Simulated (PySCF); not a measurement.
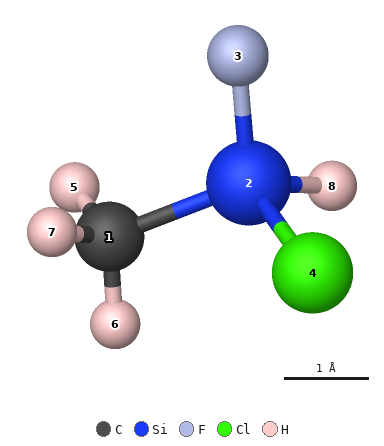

**Figure 1.** The structure (ball-and-stick view, seen at a tilt; atoms are numbered from 1 in the order of the input). Bond lengths as drawn: Cl–Si 2.05 Å, C–H 1.09 Å, C–Si 1.84 Å, F–Si 1.59 Å and H–Si 1.48 Å.

# CH4ClFSi: property calculation

CH4ClFSi, computed with r2SCAN/aug-cc-pVDZ, RKS (PySCF 2.14.0).

The geometry comes from this level: PBE0-D4/def2-TZVP.

**Input (run.py)**
```python
# C[SiH](F)Cl
import numpy
from pyscf import gto, scf, dft, lo

system = gto.M(
    atom='input.xyz',
    verbose=3,
    basis='aug-cc-pvdz',
    max_memory=1860,
    charge=0,
)

ks = dft.RKS(system)
ks.xc = 'r2scan'
ks.grids.level = 6
ks.conv_tol = 1e-10
ks.kernel()
if not ks.converged:
    ks = ks.newton().run(ks.mo_coeff, ks.mo_occ)

etot = ks.e_tot
print('E = %.10f Eh' % etot)
ks.analyze()
quad = ks.quad_moment()
occ = ks.mo_coeff[:, ks.mo_occ > 0]
iaos = lo.vec_lowdin(lo.iao.iao(system, occ), ks.get_ovlp())
c = iaos.T @ ks.get_ovlp() @ occ
pop_iao, q_iao = scf.hf.mulliken_pop(lo.iao.reference_mol(system), (c * ks.mo_occ[ks.mo_occ > 0]) @ c.T, numpy.eye(c.shape[0]), verbose=0)
print('IAO charges', numpy.round(q_iao, 4))
```

**File input.xyz**
```
8
CH4ClFSi
C     -0.276700     0.958300     0.083800
Si     0.364000    -0.761800    -0.084200
F      0.846000    -1.290000     1.340200
Cl    -1.120000    -2.010100    -0.735500
H      0.509800     1.621300     0.453200
H     -0.620600     1.332800    -0.882900
H     -1.115000     0.988300     0.783200
H      1.504600    -0.895900    -1.013600
```

Launched with:
```bash
OMP_NUM_THREADS=1 python run.py
```

**What the program printed**
```
converged SCF energy = -890.066485688146
E = -890.0664856881 Eh
**** MO energy ****
MO #1   energy= -101.208503541308  occ= 2
MO #2   energy= -65.9260009127659  occ= 2
MO #3   energy= -24.5127857157216  occ= 2
MO #4   energy= -10.0522518375243  occ= 2
MO #5   energy= -9.37312216417719  occ= 2
MO #6   energy= -7.11547564306317  occ= 2
MO #7   energy= -7.1096760978997   occ= 2
MO #8   energy= -7.10936793334356  occ= 2
MO #9   energy= -5.28425725722736  occ= 2
MO #10  energy= -3.62905855280611  occ= 2
MO #11  energy= -3.62675169161857  occ= 2
MO #12  energy= -3.6233764665095   occ= 2
MO #13  energy= -1.16291992790927  occ= 2
MO #14  energy= -0.799643668872983 occ= 2
MO #15  energy= -0.692979416624804 occ= 2
MO #16  energy= -0.517174753400075 occ= 2
MO #17  energy= -0.435628637217621 occ= 2
MO #18  energy= -0.427608942019027 occ= 2
MO #19  energy= -0.414071341834917 occ= 2
MO #20  energy= -0.393921794200633 occ= 2
MO #21  energy= -0.389301099914016 occ= 2
MO #22  energy= -0.346640107700644 occ= 2
MO #23  energy= -0.335448723971565 occ= 2
MO #24  energy= -0.311373114093771 occ= 2
MO #25  energy= -0.291711103705783 occ= 2
MO #26  energy= 0.00296931189161543 occ= 0
MO #27  energy= 0.0053799716439136 occ= 0
MO #28  energy= 0.00990797841493576 occ= 0
MO #29  energy= 0.0316304679820938 occ= 0
MO #30  energy= 0.0399218162787038 occ= 0
MO #31  energy= 0.044666488754932  occ= 0
MO #32  energy= 0.0626878792925891 occ= 0
MO #33  energy= 0.066885500369165  occ= 0
MO #34  energy= 0.072594825187954  occ= 0
MO #35  energy= 0.0836109764105425 occ= 0
MO #36  energy= 0.0881853901113888 occ= 0
MO #37  energy= 0.0989775875041721 occ= 0
MO #38  energy= 0.106503941297059  occ= 0
MO #39  energy= 0.114749144800497  occ= 0
MO #40  energy= 0.130000814861273  occ= 0
MO #41  energy= 0.134259653206002  occ= 0
MO #42  energy= 0.137222876255391  occ= 0
MO #43  energy= 0.137783090945646  occ= 0
MO #44  energy= 0.144927922311364  occ= 0
MO #45  energy= 0.148390186416031  occ= 0
MO #46  energy= 0.160360586328637  occ= 0
MO #47  energy= 0.20076758844501   occ= 0
MO #48  energy= 0.217837152843081  occ= 0
MO #49  energy= 0.220957089276346  occ= 0
MO #50  energy= 0.236908641987204  occ= 0
MO #51  energy= 0.251065269147606  occ= 0
MO #52  energy= 0.278650722353888  occ= 0
MO #53  energy= 0.286960367674376  occ= 0
MO #54  energy= 0.291969023867704  occ= 0
MO #55  energy= 0.30136310650717   occ= 0
MO #56  energy= 0.318108012345197  occ= 0
MO #57  energy= 0.32652358809781   occ= 0
MO #58  energy= 0.345902279585786  occ= 0
MO #59  energy= 0.352286055574156  occ= 0
MO #60  energy= 0.360825358748199  occ= 0
MO #61  energy= 0.378351698126155  occ= 0
MO #62  energy= 0.386017303433253  occ= 0
MO #63  energy= 0.397752390529117  occ= 0
MO #64  energy= 0.417079892219142  occ= 0
MO #65  energy= 0.439448755332319  occ= 0
MO #66  energy= 0.450498594155222  occ= 0
MO #67  energy= 0.458347654230983  occ= 0
MO #68  energy= 0.462462369641456  occ= 0
MO #69  energy= 0.486644080723511  occ= 0
MO #70  energy= 0.496121416513646  occ= 0
MO #71  energy= 0.4972915839182    occ= 0
MO #72  energy= 0.518592865691112  occ= 0
MO #73  energy= 0.526900411018924  occ= 0
MO #74  energy= 0.541250079691962  occ= 0
MO #75  energy= 0.568998787256489  occ= 0
MO #76  energy= 0.582214514203702  occ= 0
MO #77  energy= 0.621235663866022  occ= 0
MO #78  energy= 0.628482546554116  occ= 0
MO #79  energy= 0.652352181928284  occ= 0
MO #80  energy= 0.671060609666263  occ= 0
MO #81  energy= 0.674612935337448  occ= 0
MO #82  energy= 0.681453234685415  occ= 0
MO #83  energy= 0.742267399856572  occ= 0
MO #84  energy= 0.749837102599108  occ= 0
MO #85  energy= 0.806045639964336  occ= 0
MO #86  energy= 0.814763053814385  occ= 0
MO #87  energy= 0.854160869391376  occ= 0
MO #88  energy= 0.856912166367133  occ= 0
MO #89  energy= 0.889309567072861  occ= 0
MO #90  energy= 0.896212198008022  occ= 0
MO #91  energy= 0.914946633747109  occ= 0
MO #92  energy= 0.969744465289623  occ= 0
MO #93  energy= 0.97538130083366   occ= 0
MO #94  energy= 1.01848099920674   occ= 0
MO #95  energy= 1.10175679546563   occ= 0
MO #96  energy= 1.11924535914477   occ= 0
MO #97  energy= 1.19338267127292   occ= 0
MO #98  energy= 1.21602039970318   occ= 0
MO #99  energy= 1.23100411721028   occ= 0
MO #100 energy= 1.24306440904719   occ= 0
MO #101 energy= 1.27033223409276   occ= 0
MO #102 energy= 1.2832457373953    occ= 0
MO #103 energy= 1.30248896294236   occ= 0
MO #104 energy= 1.33314676537633   occ= 0
MO #105 energy= 1.36515657780955   occ= 0
MO #106 energy= 1.37718543996005   occ= 0
MO #107 energy= 1.40446602401618   occ= 0
MO #108 energy= 1.45883011733102   occ= 0
MO #109 energy= 1.49779532599696   occ= 0
MO #110 energy= 1.54890833725357   occ= 0
MO #111 energy= 1.57023838956111   occ= 0
MO #112 energy= 1.58075189742322   occ= 0
MO #113 energy= 1.64866340718322   occ= 0
MO #114 energy= 1.67231831135607   occ= 0
MO #115 energy= 1.76012049829589   occ= 0
MO #116 energy= 1.81386930631219   occ= 0
MO #117 energy= 1.84178863695259   occ= 0
MO #118 energy= 1.87945926498557   occ= 0
MO #119 energy= 1.90976480242476   occ= 0
MO #120 energy= 1.92436672507508   occ= 0
MO #121 energy= 1.93276504270508   occ= 0
MO #122 energy= 1.97354515170295   occ= 0
MO #123 energy= 1.98064465739779   occ= 0
MO #124 energy= 2.11475002373588   occ= 0
MO #125 energy= 2.21153964309232   occ= 0
MO #126 energy= 2.31966860365981   occ= 0
MO #127 energy= 2.32880985587223   occ= 0
MO #128 energy= 2.56585795678197   occ= 0
MO #129 energy= 2.66144957074001   occ= 0
MO #130 energy= 2.6839787759385    occ= 0
MO #131 energy= 2.82684444978982   occ= 0
MO #132 energy= 4.5181555115478    occ= 0
MO #133 energy= 4.53143536921413   occ= 0
MO #134 energy= 4.62543652070159   occ= 0
MO #135 energy= 4.64264479555019   occ= 0
MO #136 energy= 4.7033892138598    occ= 0
 ** Mulliken atomic charges  **
charge of    0C =     -0.61685
charge of    1Si =      1.12664
charge of    2F =     -0.50991
charge of    3Cl =     -0.30166
charge of    4H =      0.14017
charge of    5H =      0.14230
charge of    6H =      0.14113
charge of    7H =     -0.12183
Dipole moment(X, Y, Z, Debye):  0.20740,  2.06812, -0.57044
Traceless quadrupole moment (Debye*A):

IAO charges [-0.7776  1.2432 -0.5261 -0.3197  0.1748  0.1771  0.1766 -0.1483]
```

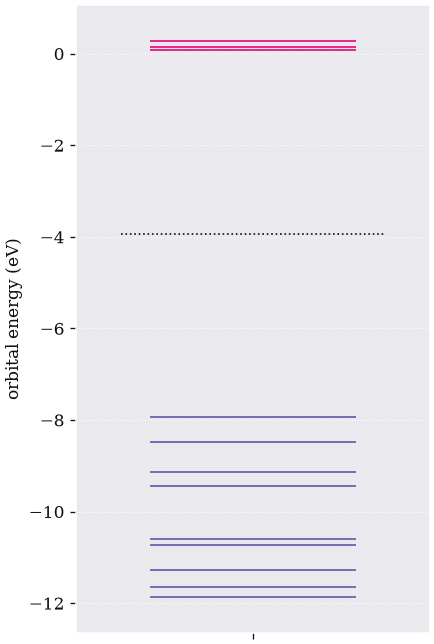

**Figure 2.** Orbital energies near the frontier; the dotted line parts filled from empty levels, and levels within 0.02 eV of each other stand side by side. Highest filled −7.94 eV, lowest empty 0.08 eV, 8.02 eV apart.

**Results in brief**

| quantity | value |
| --- | --- |
| outcome | converged |
| total energy | −890.066486 hartree |
| basis functions | 136 |
| HOMO | −7.94 eV |
| LUMO | 0.08 eV |
| dipole moment | 2.16 D |
| hardware | 1 thread of Arm Neoverse V2, 24 GiB of memory available, shared host |
| wall time | 98 s |
| peak memory | 0.89 GiB |
